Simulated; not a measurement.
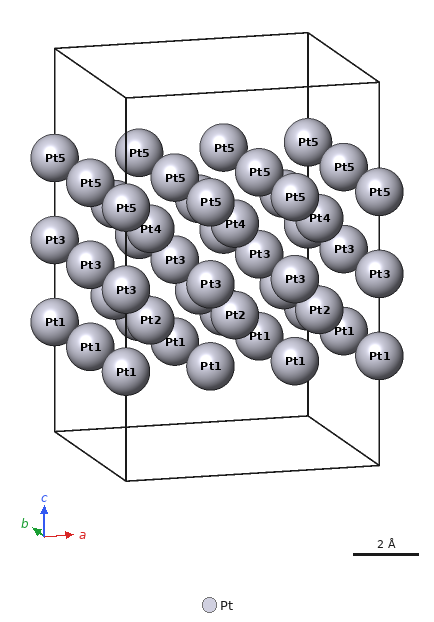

*The input geometry (spheres-only view of the 3 × 2 repeat of the cell, with the vacuum cut short, seen slightly off an axis; atoms are numbered from 1 in the order of the input).*

# Single-point calculation, with input and output: Pt

Pt (slab, 5 atoms in the cell), computed with DFT, LDA, all-electron LAPW, Dirac equation with spin-orbit coupling.

The run did not end well. It belongs to a series of runs on one base structure; here: spin-orbit coupling on, LAPW. Figures and captions count atoms from 1; the log counts them from 0 in places.

## The input
```yaml
crystal:
  lattice:
    - [2.7538682155, 0.0, 0.0]
    - [0.0, 3.8945577794, 0.0]
    - [0.0, 0.0, 21.5077]
  atoms:
    - { symbol: Pt, position: [0.0, 0.0, 0.3782034898] }
    - { symbol: Pt, position: [0.5, 0.5, 0.432055801] }
    - { symbol: Pt, position: [0.0, 0.0, 0.5000000002] }
    - { symbol: Pt, position: [0.5, 0.5, 0.5679441988] }
    - { symbol: Pt, position: [0.0, 0.0, 0.6217965103] }
kpoints:
  mp_grid: { grid: [12, 9, 1] }
scf:
  occupations: { method: fermi_dirac, width: 0.08 }
hamiltonian:
  xc: lda
  pseudopotentials: { kind: all_electron, lapw: { basis_error: 0.001 } }
output:
  forces: true
  stress: true
  eigenvalues: true
efield:
  axis: 3
  amplitude: 0
  dipole_correction: true
magnetization:
  noncollinear: true
  spin_orbit: true
```

Run as:
```bash
dft run input.yaml --threads 2 --pin off --max-ram 4096MiB --backend cpu --events-out ev --progress --plain --runs-dir out
```

## The program's output
```
LAPW: plane waves up to 9.007 Å⁻¹, error target 1.0e-3 eV per atom; Dirac's equation on spinors; Pt in spheres of 1.310 Å, 42 of its electrons in bands (how accurate: hamiltonian.pseudopotentials.lapw.basis_error, Limitations)
Engine: dft, x86_64-unknown-linux-gnu
Pseudopotentials: kind: all_electron
Pseudopotential: Pt, LAPW, valence charge 42, lapw/all_electron/dirac/gaussian/Pt, Dirac's equation, gaussian nucleus
Functional definition: SPW92
  exchange = slater_x
  correlation = pw_c
non-collinear run that drives no moment, with spin-orbit: no starting moment large enough to seed its density (crystal.atoms[].spin), no starting occupations that ask for one, no magnetisation constraint and no magnetic field, so the semilocal B_xc is pinned to zero
Crystal: 5 atoms, lattice volume = 230.672 Å³
Basis set: ecut = 309.09747136734717 eV, 2825 PW (Γ), exchange–correlation at level 2
Bands: 252, of which v1, the nominal top of the filled ones, is band 210 counted from 1 (209 counted from 0)
Symmetry: 4 space group operations + 4 with time reversal
k-points: 35 of 108
Non-local potential: Pt, projectors of the file, none
Initial density: superposition of atomic densities (neutral atoms: chi_scale 0, normalization atom)
Initial wavefunctions: plane waves of lowest kinetic energy (no species holds an atomic orbital)
Functional: x = slater, c = lda
iter 1 solved again at ethr=7.27e-4 eV; its pass at ethr=1.00e-1 eV (dr2=1.53e0 eV) is discarded
SCF iter   1: F=—  HF=-2507922.184290 eV  |F-HF|=—  |Δ(HF+E_count)|=         —  Δρ=2.58e-2  dr2=1.53e0  dr2_m=0.00e0 (ungated)  ethr=7.27e-4  |M|=0.00e0 ∫|m|=0.00e0 μB  β_m=1.00  p=0.000 e·Å  D=8.64e-14 V/Å  ΔV_dip=-0.00 eV  dr2_dipole=1.77e-17  V_vac-E_F(+/−)=4.83/4.83 eV  ⟨swp⟩=2.5  Hψ=49640  notcnv=0
efield: sawtooth ramp at fractional position 0.9500 (placed from the atoms, in the widest stretch of the axis that holds none; the zero of the levels goes with the place), width 0.1000; the density the first Hamiltonian is built on has a dipole p = 0.000 e·Å; the dipole correction subtracts the counter field D = 1.86e-13 V/Å, which shifts the + side's vacuum level by -0.00 eV against the − side's; the planar-averaged density in the ramp window peaks in size at 1.1e-7 e/Å³
preconditioner: auto → LDOS  [metal: Δε(μ)=0.027 eV  Ē_g=10.943 eV  σ=0.080 eV  W_gap=0.08  n_scr=66 (ndim 8)  ℏωp=17.3 eV  f_vac=0.646  D(μ)=7.70/eV (n_scr^D=56)  β→1.0]
spin=Noncollinear: LDOS preconditioning applied to the charge; magnetization (m_x, m_y, m_z) channels mix plain (no charge-response kernel on spin).
SCF iter   2: F=—  HF=-2507921.285332 eV  |F-HF|=—  |Δ(HF+E_count)|=   8.99e-1  Δρ=1.05e-2  dr2=6.31e-1  dr2_m=0.00e0 (ungated)  ethr=7.27e-4  |M|=0.00e0 ∫|m|=0.00e0 μB  β_m=0.81  p=-0.000 e·Å  D=-1.05e-9 V/Å  ΔV_dip=0.00 eV  dr2_dipole=1.12e-12  V_vac-E_F(+/−)=5.34/5.34 eV  ⟨swp⟩=5.9  Hψ=28405  notcnv=0  defer=112
SCF iter   3: F=—  HF=-2507920.269352 eV  |F-HF|=—  |Δ(HF+E_count)|=    1.02e0  Δρ=4.53e-3  dr2=7.74e-2  dr2_m=0.00e0 (ungated)  ethr=3.00e-4  |M|=0.00e0 ∫|m|=0.00e0 μB  β_m=0.70  p=0.000 e·Å  D=2.44e-8 V/Å  ΔV_dip=-0.00 eV  dr2_dipole=2.08e-14  V_vac-E_F(+/−)=5.32/5.32 eV  ⟨swp⟩=4.6  Hψ=27808  notcnv=0  defer=186
SCF iter   4: F=—  HF=-2507920.188755 eV  |F-HF|=—  |Δ(HF+E_count)|=         —  Δρ=1.49e-3  dr2=2.41e-2  dr2_m=0.00e0 (ungated)  ethr=3.69e-5  |M|=0.00e0 ∫|m|=0.00e0 μB  β_m=0.67  p=0.000 e·Å  D=2.63e-8 V/Å  ΔV_dip=-0.00 eV  dr2_dipole=3.29e-14  V_vac-E_F(+/−)=5.36/5.36 eV  ⟨swp⟩=3.7  Hψ=24232  notcnv=0  defer=58
the basis was enlarged: its passes take 7.8 MiB over the memory plan, 1 of 1 planned eigensolver slots
SCF iter   5: F=—  HF=-2507920.185797 eV  |F-HF|=—  |Δ(HF+E_count)|=   2.96e-3  Δρ=5.13e-4  dr2=4.09e-3  dr2_m=0.00e0 (ungated)  ethr=1.15e-5  |M|=0.00e0 ∫|m|=0.00e0 μB  β_m=0.70  p=0.000 e·Å  D=1.67e-8 V/Å  ΔV_dip=-0.00 eV  dr2_dipole=8.83e-15  V_vac-E_F(+/−)=5.43/5.43 eV  ⟨swp⟩=3.7  Hψ=24031  notcnv=0  defer=41
SCF iter   6: F=—  HF=-2507920.185518 eV  |F-HF|=—  |Δ(HF+E_count)|=   2.79e-4  Δρ=2.42e-4  dr2=4.28e-4  dr2_m=0.00e0 (ungated)  ethr=1.95e-6  |M|=0.00e0 ∫|m|=0.00e0 μB  β_m=0.65  p=-0.000 e·Å  D=-8.03e-9 V/Å  ΔV_dip=0.00 eV  dr2_dipole=1.02e-14  V_vac-E_F(+/−)=5.47/5.47 eV  ⟨swp⟩=3.7  Hψ=24231  notcnv=0  defer=16
iter 7 solved again at ethr=1.68e-8 eV; its pass at ethr=2.04e-7 eV (dr2=3.52e-5 eV) is discarded
SCF iter   7: F=—  HF=-2507920.185447 eV  |F-HF|=—  |Δ(HF+E_count)|=   7.08e-5  Δρ=9.92e-5  dr2=3.52e-5  dr2_m=0.00e0 (ungated)  ethr=1.68e-8  |M|=0.00e0 ∫|m|=0.00e0 μB  β_m=0.68  p=-0.000 e·Å  D=-1.09e-8 V/Å  ΔV_dip=0.00 eV  dr2_dipole=6.21e-15  V_vac-E_F(+/−)=5.48/5.48 eV  ⟨swp⟩=2.1  Hψ=40242  notcnv=0
SCF iter   8: F=—  HF=-2507920.185449 eV  |F-HF|=—  |Δ(HF+E_count)|=   1.95e-6  Δρ=3.08e-5  dr2=5.00e-6  dr2_m=0.00e0 (ungated)  ethr=1.68e-8  |M|=0.00e0 ∫|m|=0.00e0 μB  β_m=0.64  p=-0.000 e·Å  D=-6.95e-10 V/Å  ΔV_dip=0.00 eV  dr2_dipole=3.26e-15  V_vac-E_F(+/−)=5.49/5.49 eV  ⟨swp⟩=2.1  Hψ=23654  notcnv=0  defer=2
```

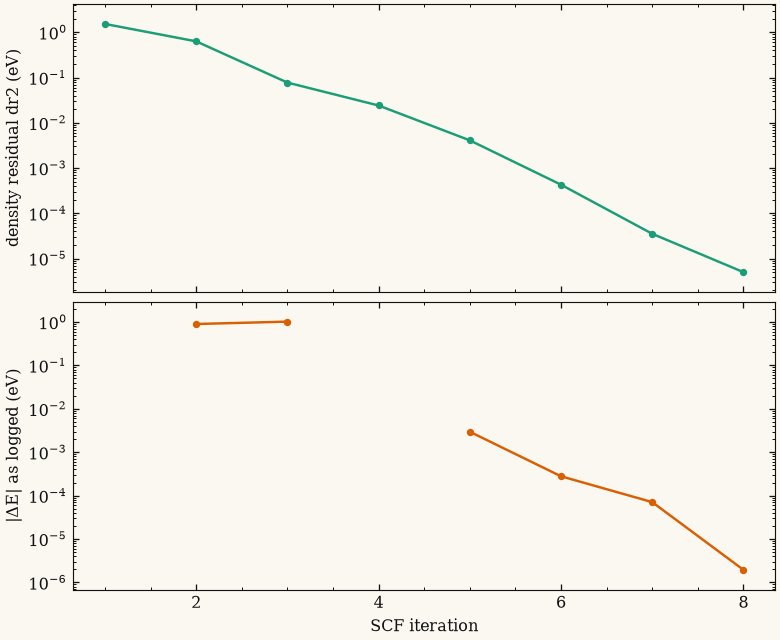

*Convergence of the self-consistent field: density residual dr2 and size of the energy change against the SCF iteration.*

The run ended after 8 iterations.

## What the run reported

```csv
quantity,value
outcome,stopped at the time limit
hardware,"2 threads of Intel Xeon (Sapphire Rapids), 64 GiB of memory available, shared host"
wall time,15 min (CPU time 27 min)
peak memory,3.3 GiB
```

The run was cut off by its time limit, so the output is incomplete.
